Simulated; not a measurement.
# Geometry relaxation of C2H5S

C2H5S, multiplicity 2, computed with UKS PBE0-D4/def2-SVP.

The input holds or restrains some coordinates. It belongs to a series of runs on one base structure; here: pulled along the bonds that form and break, towards end B. Figures and captions count atoms from 1; the log counts them from 0 in places.

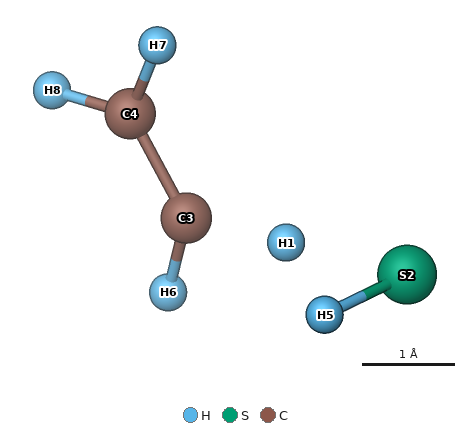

Fig. 1: The structure as given in the input (ball-and-stick view, seen at a tilt; atoms are numbered from 1 in the order of the input). Bond lengths as drawn: C–C 1.30 Å, C–H 1.07 to 1.08 Å and H–S 1.33 Å.

**Input**
```yaml
crystal:
  periodic: [false, false, false]
  atoms:
    - { symbol: H, position_ang: [0.0191, -0.463, -0.8072] }
    - { symbol: S, position_ang: [0.4485, -0.3564, -2.5462] }
    - { symbol: C, position_ang: [-0.2228, -0.4886, 0.5579] }
    - { symbol: C, position_ang: [-0.5154, 0.6259, 1.1637] }
    - { symbol: H, position_ang: [1.6993, -0.0649, -2.2025] }
    - { symbol: H, position_ang: [-0.1388, -1.4818, 0.9518] }
    - { symbol: H, position_ang: [-0.573, 1.5738, 0.6542] }
    - { symbol: H, position_ang: [-0.7168, 0.6551, 2.2282] }
magnetization:
  spin_polarized: true
  initial_magnetization: 1
basis:
  gaussian: { orbitals: def2-SVP }
hamiltonian:
  xc: pbe0
  dispersion: d4
relax:
  f_tol: 0.15
  max_steps: 25
  restrain:
    - { distance: [0, 2], at: 1.07, k: 30.0 }
    - { distance: [1, 0], at: 2.66, k: 30.0 }
output:
  orbitals: {}
```

Launched with:
```bash
dft run input.yaml --threads 2 --pin off --max-ram 3072MiB --backend cpu --events-out ev --progress --plain --runs-dir out
```

**The program's output**
```
The last accepted step is kept in [file] (removed where the run ends without a failure and the disk answers)
Engine: dft, x86_64-unknown-linux-gnu
Functional definition: PBE0
  parameter a = 0.25
  parameter kappa = 0.804
  parameter beta = 0.06672455060314922
  exchange = (1 - a)*pbe_x(kappa = kappa, mu = beta*pi^2/3) + a*exact_x
  correlation = pbe_c(beta = beta)
779 factors; integrals over basis functions are off by at most 4.0e-4 eV
mean field evaluation 1: about -12970.3732 eV, gradient 3.0e1 eV
mean field evaluation 2: about -12956.4441 eV, gradient 5.0e1 eV
mean field evaluation 4: about -12975.4596 eV, gradient 4.0e0 eV
mean field evaluation 8: about -12975.6014 eV, gradient 2.9e-1 eV
mean field evaluation 16: about -12976.3786 eV, gradient 1.2e-1 eV
mean field -12976.37911763 eV, -476.8731368671 hartree, gradient 2.4e-5 eV, S^2 0.762026; 2 other end points of the search recorded, 0 dependent functions left out
the calculation of the forces begins
reference -12976.37914042 eV, -476.8731377049 hartree; 17, 16 occupied and 54, 55 virtual orbitals, 779 factors
relax step   1: F+E_penalty+E_count = -12976.46623978 eV  Δ(F+E_penalty+E_count) = +0.000e0 eV  max|allowed force component| = 3.579e0 eV/Å  E_restraint = 12.74253372 eV  max|allowed force component, restraints' pulls added| = 3.682e1 eV/Å  Δτ_max = 0.0000 Å  (84 SCF iters, accepted)
  distance H 0 - C 2 = 1.3866 Å
  distance S 1 - H 0 = 1.7944 Å
these checks for a lower state are left out or cut short: starts, cluster_reference, orbital_swaps, neighbouring_geometries, increment
779 factors; integrals over basis functions are off by at most 6.2e-4 eV
mean field evaluation 32: about -12976.9707 eV, gradient 2.4e-4 eV
mean field -12976.97066733 eV, -476.8948759178 hartree, gradient 3.8e-6 eV, S^2 0.754126; 0 other end points of the search recorded, 0 dependent functions left out
the calculation of the forces begins
reference -12976.97068992 eV, -476.8948767481 hartree; 17, 16 occupied and 54, 55 virtual orbitals, 779 factors
relax step   2: F+E_penalty+E_count = -12977.05430425 eV  Δ(F+E_penalty+E_count) = -5.881e-1 eV  max|allowed force component| = 2.556e0 eV/Å  E_restraint = 3.88979915 eV  max|allowed force component, restraints' pulls added| = 1.907e1 eV/Å  Δτ_max = 0.1967 Å  (62 SCF iters, accepted)
  distance H 0 - C 2 = 1.1675 Å
  distance S 1 - H 0 = 2.1602 Å
these checks for a lower state are left out or cut short: starts, cluster_reference, orbital_swaps, neighbouring_geometries, increment
779 factors; integrals over basis functions are off by at most 5.8e-4 eV
mean field -12976.93851646 eV, -476.8936943951 hartree, gradient 7.5e-9 eV, S^2 0.753456; 0 other end points of the search recorded, 0 dependent functions left out
the calculation of the forces begins
reference -12976.93853888 eV, -476.8936952189 hartree; 17, 16 occupied and 54, 55 virtual orbitals, 779 factors
relax step   3: F+E_penalty+E_count = -12977.01808221 eV  Δ(F+E_penalty+E_count) = +3.622e-2 eV  max|allowed force component| = 3.385e0 eV/Å  E_restraint = 0.39152501 eV  max|allowed force component, restraints' pulls added| = 4.224e0 eV/Å  Δτ_max = 0.1948 Å  (120 SCF iters, accepted)
  distance H 0 - C 2 = 1.0182 Å
  distance S 1 - H 0 = 2.5070 Å
these checks for a lower state are left out or cut short: starts, cluster_reference, orbital_swaps, neighbouring_geometries, increment
779 factors; integrals over basis functions are off by at most 7.1e-4 eV
mean field evaluation 64: about -12977.0864 eV, gradient 1.7e-1 eV
mean field -12977.11812543 eV, -476.9002949029 hartree, gradient 1.5e-8 eV, S^2 0.753530; 0 other end points of the search recorded, 0 dependent functions left out
the calculation of the forces begins
reference -12977.11814809 eV, -476.9002957356 hartree; 17, 16 occupied and 54, 55 virtual orbitals, 779 factors
relax step   4: F+E_penalty+E_count = -12977.19293061 eV  Δ(F+E_penalty+E_count) = -1.748e-1 eV  max|allowed force component| = 3.783e-1 eV/Å  E_restraint = 0.01580601 eV  max|allowed force component, restraints' pulls added| = 9.916e-1 eV/Å  Δτ_max = 0.1758 Å  (136 SCF iters, accepted)
  distance H 0 - C 2 = 1.0963 Å
  distance S 1 - H 0 = 2.6790 Å
these checks for a lower state are left out or cut short: starts, cluster_reference, orbital_swaps, neighbouring_geometries, increment
779 factors; integrals over basis functions are off by at most 7.6e-4 eV
mean field evaluation 96: about -12977.1020 eV, gradient 3.1e-5 eV
mean field -12977.10201253 eV, -476.8997027648 hartree, gradient 1.4e-8 eV, S^2 0.753492; 0 other end points of the search recorded, 0 dependent functions left out
the calculation of the forces begins
reference -12977.10203486 eV, -476.8997035853 hartree; 17, 16 occupied and 54, 55 virtual orbitals, 779 factors
relax step   5: F+E_penalty+E_count = -12977.17756266 eV  Δ(F+E_penalty+E_count) = +1.537e-2 eV  max|allowed force component| = 7.175e-1 eV/Å  E_restraint = 0.00434547 eV  max|allowed force component, restraints' pulls added| = 2.652e-1 eV/Å  Δτ_max = 0.1439 Å  (124 SCF iters, rejected (line search))
  distance H 0 - C 2 = 1.0858 Å
  distance S 1 - H 0 = 2.6664 Å
these checks for a lower state are left out or cut short: starts, cluster_reference, orbital_swaps, neighbouring_geometries, increment
779 factors; integrals over basis functions are off by at most 7.3e-4 eV
mean field -12977.12351799 eV, -476.9004930759 hartree, gradient 6.7e-9 eV, S^2 0.753511; 0 other end points of the search recorded, 0 dependent functions left out
the calculation of the forces begins
reference -12977.12354044 eV, -476.9004939007 hartree; 17, 16 occupied and 54, 55 virtual orbitals, 779 factors
relax step   6: F+E_penalty+E_count = -12977.19907224 eV  Δ(F+E_penalty+E_count) = -6.142e-3 eV  max|allowed force component| = 4.196e-1 eV/Å  E_restraint = 0.00347789 eV  max|allowed force component, restraints' pulls added| = 1.959e-2 eV/Å  Δτ_max = 0.0610 Å  (107 SCF iters, accepted)
  distance H 0 - C 2 = 1.0847 Å
  distance S 1 - H 0 = 2.6639 Å
779 factors; integrals over basis functions are off by at most 7.3e-4 eV
mean field evaluation 128: about -12977.0828 eV, gradient 1.9e0 eV
```

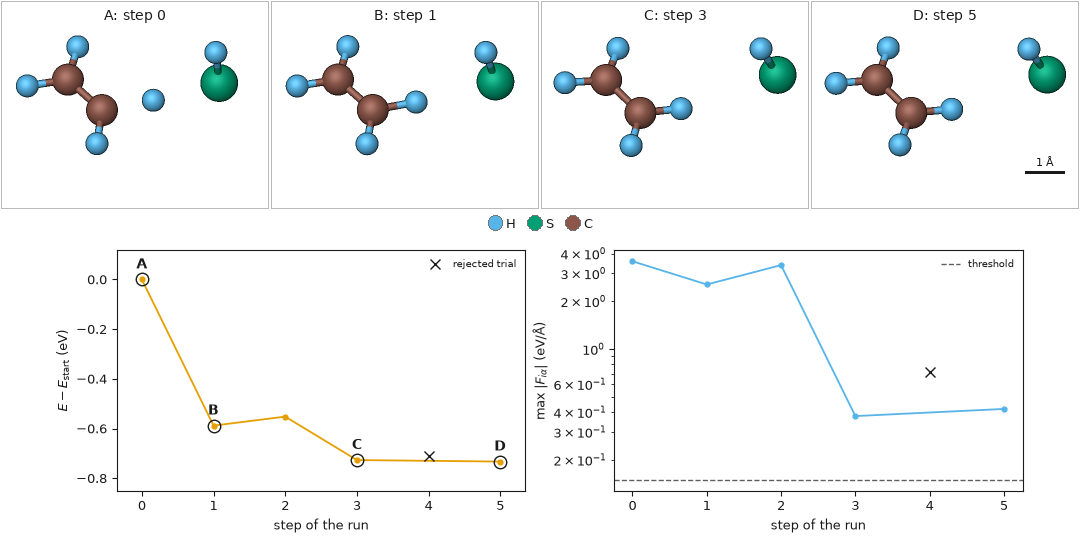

Fig. 2: Frames of the restrained relaxation (ball-and-stick view, seen at a tilt) above the curves, on which the letters mark them (the first geometry is step 0 here and step 1 in the log).

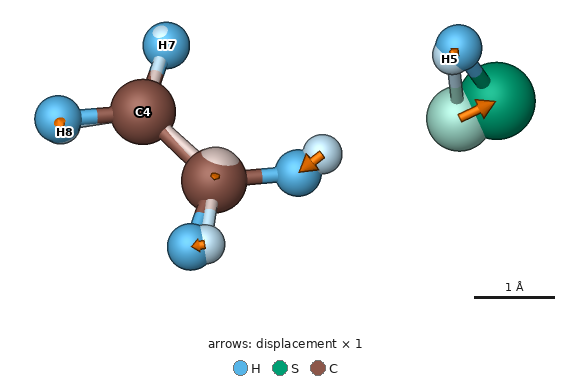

Fig. 3: Start (faint) and end (solid) with the displacements as orange arrows, at true length (ball-and-stick view, seen at a tilt). The two geometries are laid on each other by the best rigid fit. After 5 geometry steps the energy has fallen by 0.733 eV. Largest force component: 3.6 eV/Å at the start, 0.42 eV/Å at the end. The line search rejected the trial step at point 4 (counted from 0) and went back. S2 moves most after the best rigid fit: 0.52 Å. Largest moves by element: S 0.52 Å, H 0.39 Å, C 0.08 Å. Among the contacts that change: H1–C3 1.387 → 1.085 Å, C3–C4 1.302 → 1.331 Å, S2–H5 1.330 → 1.354 Å, C3–H6 1.072 → 1.095 Å. Among the angles that change: C4–C3–H6 129.8° → 121.4°. (Atoms are counted from 1 in the order of the input.)

```
mean field -12977.12351799 eV, -476.9004930759 hartree, gradient 6.7e-9 eV, S^2 0.753511; 3 other end points of the search recorded, 0 dependent functions left out
the calculation of the forces begins
reference -12977.12354044 eV, -476.9004939007 hartree; 17, 16 occupied and 54, 55 virtual orbitals, 779 factors
Total energy: -12977.19909469 eV, -476.9032704683 hartree
Atom 0 at    -0.190816    -0.593086    -0.505655 Å, force     0.013467    -0.049660    -0.326615 eV/Å
Atom 1 at     0.646050    -0.268833    -3.013820 Å, force     0.038227     0.020026    -0.128074 eV/Å
Atom 2 at    -0.286345    -0.533024     0.573178 Å, force    -0.054281     0.029277     0.419563 eV/Å
Atom 3 at    -0.513903     0.624408     1.190369 Å, force     0.011497    -0.002233     0.011119 eV/Å
Atom 4 at     1.759736    -0.013042    -2.287292 Å, force    -0.003341    -0.000116     0.008623 eV/Å
Atom 5 at    -0.188431    -1.468455     1.133523 Å, force    -0.002329     0.003325     0.016318 eV/Å
Atom 6 at    -0.613985     1.560523     0.630968 Å, force    -0.004986    -0.006874     0.007025 eV/Å
Atom 7 at    -0.612207     0.691609     2.278630 Å, force     0.001746     0.006255    -0.007959 eV/Å
Dipole moment:     0.202733     0.031061     0.026168 e Å
```

**Trajectory as extended XYZ (Å, eV, eV/Å), 6 frames, from step=1 to step=6**
```
8
Properties=species:S:1:pos:R:3:forces:R:3 step=1 energy=-12976.46624
H     0.0191   -0.4630   -0.8072   -0.4248  -0.0442   2.2993
S     0.4485   -0.3564   -2.5462   -0.6843  -0.1414   0.1958
C    -0.2228   -0.4886    0.5579    0.7158  -0.2646  -3.5791
C    -0.5154    0.6259    1.1637   -0.1681   0.6288   0.4583
H     1.6993   -0.0649   -2.2025    0.6027   0.1383   0.1763
H    -0.1388   -1.4818    0.9518    0.0628  -0.7427   0.3304
H    -0.5730    1.5738    0.6542   -0.0103   0.5038  -0.3855
H    -0.7168    0.6551    2.2282   -0.0936  -0.0781   0.5044
8
Properties=species:S:1:pos:R:3:forces:R:3 step=2 energy=-12977.05430
H    -0.0271   -0.4738   -0.6163   -0.3177   0.0063   1.6510
S     0.4862   -0.3467   -2.7108   -0.0693  -0.0036  -0.1490
C    -0.2186   -0.4892    0.5353    0.4698  -0.3593  -2.5562
C    -0.5149    0.6277    1.1611   -0.1412   0.2660   0.6721
H     1.7028   -0.0641   -2.2022    0.1330   0.0312   0.0203
H    -0.1377   -1.4862    0.9503   -0.0356  -0.2476   0.4475
H    -0.5733    1.5792    0.6511   -0.0172   0.3643  -0.3148
H    -0.7172    0.6531    2.2313   -0.0218  -0.0573   0.2291
8
Properties=species:S:1:pos:R:3:forces:R:3 step=3 energy=-12977.01808
H    -0.0621   -0.4822   -0.4685    0.5334   0.1045  -3.3850
S     0.5386   -0.3339   -2.8979    0.4890   0.1211   0.2251
C    -0.2230   -0.4960    0.5368   -0.4356  -0.0246   2.5621
C    -0.5167    0.6278    1.1751   -0.0134   0.0230   0.0715
H     1.6967   -0.0655   -2.2054   -0.4498  -0.1028  -0.2971
H    -0.1413   -1.4868    0.9712   -0.0739  -0.1519   0.5141
H    -0.5745    1.5828    0.6486   -0.0126   0.0339  -0.0867
H    -0.7176    0.6539    2.2399   -0.0371  -0.0032   0.3960
8
Properties=species:S:1:pos:R:3:forces:R:3 step=4 energy=-12977.19293
H    -0.2039   -0.5658   -0.4985   -0.0357  -0.0224   0.0465
S     0.6529   -0.2817   -3.0209    0.1666   0.0465  -0.0442
C    -0.2937   -0.5280    0.5934    0.0124  -0.1591  -0.2061
C    -0.5252    0.6285    1.2093    0.0111   0.0034   0.3783
H     1.7979   -0.0244   -2.3335   -0.1375  -0.0301  -0.0666
H    -0.1821   -1.4933    1.1069   -0.0245   0.2375   0.1332
H    -0.6368    1.5571    0.6357    0.0134  -0.0575   0.0826
H    -0.6090    0.7077    2.3074   -0.0058  -0.0182  -0.3236
8
Properties=species:S:1:pos:R:3:forces:R:3 step=5 energy=-12977.17756 accepted=F
H    -0.1391   -0.6094   -0.5216    0.0990   0.0188  -0.2358
S     0.6383   -0.2697   -3.0494   -0.1211  -0.0207  -0.2327
C    -0.2664   -0.5245    0.5534    0.0352  -0.1500   0.7175
C    -0.5046    0.6200    1.1849   -0.1052   0.2652  -0.1212
H     1.6866   -0.0182   -2.2426    0.1634   0.0421   0.1180
H    -0.1754   -1.4273    1.1636   -0.1121  -0.2424  -0.1999
H    -0.5456    1.5716    0.6485   -0.1287   0.0765  -0.0293
H    -0.6937    0.6575    2.2631    0.1696   0.0105  -0.0164
8
Properties=species:S:1:pos:R:3:forces:R:3 step=6 energy=-12977.19907
H    -0.1908   -0.5931   -0.5057    0.0135  -0.0497  -0.3266
S     0.6461   -0.2688   -3.0138    0.0382   0.0200  -0.1281
C    -0.2863   -0.5330    0.5732   -0.0543   0.0293   0.4196
C    -0.5139    0.6244    1.1904    0.0115  -0.0022   0.0111
H     1.7597   -0.0130   -2.2873   -0.0033  -0.0001   0.0086
H    -0.1884   -1.4685    1.1335   -0.0023   0.0033   0.0163
H    -0.6140    1.5605    0.6310   -0.0050  -0.0069   0.0070
H    -0.6122    0.6916    2.2786    0.0017   0.0063  -0.0080
```

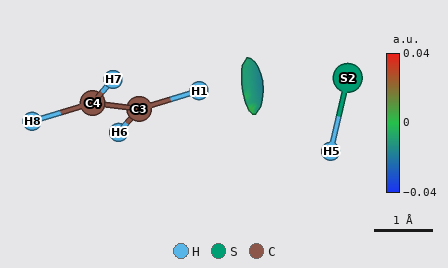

Fig. 4: Non-covalent interaction (NCI) plot: the surface where the reduced density gradient is 0.6, for densities under 0.05 a.u., coloured by sign(λ₂)ρ; seen from the side.

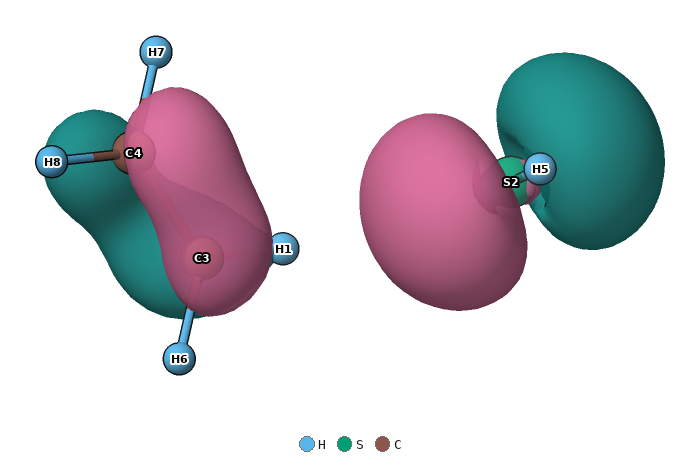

Fig. 5: One frontier orbital at ±0.15 Å⁻³ᐟ² (teal and pink are the two phases), seen at a tilt. The HOMO−1 (α), at −7.72 eV.

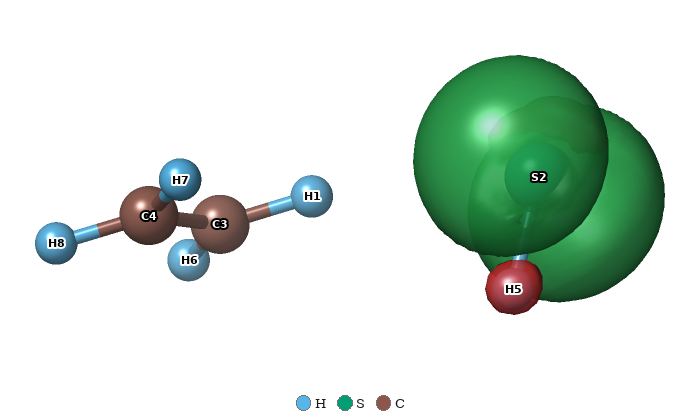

Fig. 6: Isosurfaces of the spin density (α minus β) at +0.02 (green) and −0.02 e/Å³ (red), seen from the side. The unpaired spin (1 electron) lies mostly on S2 (about 1.0), in electrons by Hirshfeld's partition.

**Key numbers**

```csv
quantity,value
outcome,converged under the restraints of the input
total energy,−12977.1991 eV
mean-field energy,−12977.1235 eV
⟨S²⟩,0.754
"largest force (length of the vector) at the end, held atoms and coordinates included",0.424 eV/Å
hardware,"2 threads of Intel Xeon (Granite Rapids), 16 GiB of memory available, shared host"
wall time,15 s (CPU time 29 s)
peak memory,0.19 GiB
```
